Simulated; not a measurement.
# NbC/WSe₂/NbC, plane by plane

A film of WSe₂ between NbC on both sides, with empty space beyond the electrodes. The atoms were relaxed with PBE with D3(BJ) dispersion.

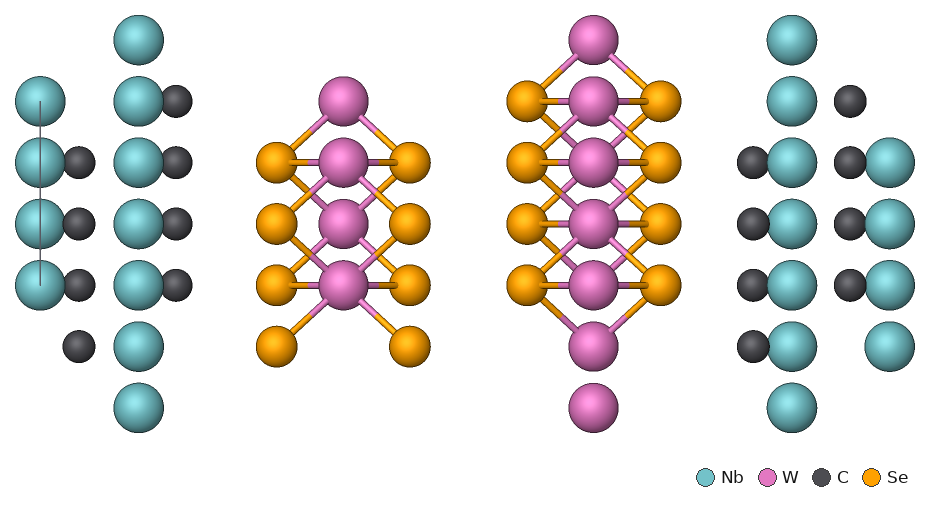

Left to right the picture shows four planes of NbC, six planes that each hold W or Se, and four planes of NbC. From its first to its last plane the WSe₂ film measures 9.96 Å. Next to it the electrodes' nearest planes stand 2.61 Å away on the left and 2.41 Å on the right. To share one net in the plane, the materials are stretched (+) or compressed (−) along the interface: WSe₂ by −3.6 %.

```
plane  atoms  distance to the next (Å)
    1   1 Nb                      1.00
    2    1 C                      1.55
    3   1 Nb                      0.97
    4    1 C                      2.61
    5   1 Se                      1.73
    6    1 W                      1.72
    7   1 Se                      3.04
    8   1 Se                      1.72
    9    1 W                      1.74
   10   1 Se                      2.41
   11    1 C                      1.00
   12   1 Nb                      1.51
   13    1 C                      1.02
   14   1 Nb
```

Measured cost: 65 s on 4 threads of Arm Neoverse V1, shared host (relaxation of atoms, PBE+D3(BJ), Nb2WC2Se2, 14 atoms, k-mesh 8×8×1, cutoff 420 eV).
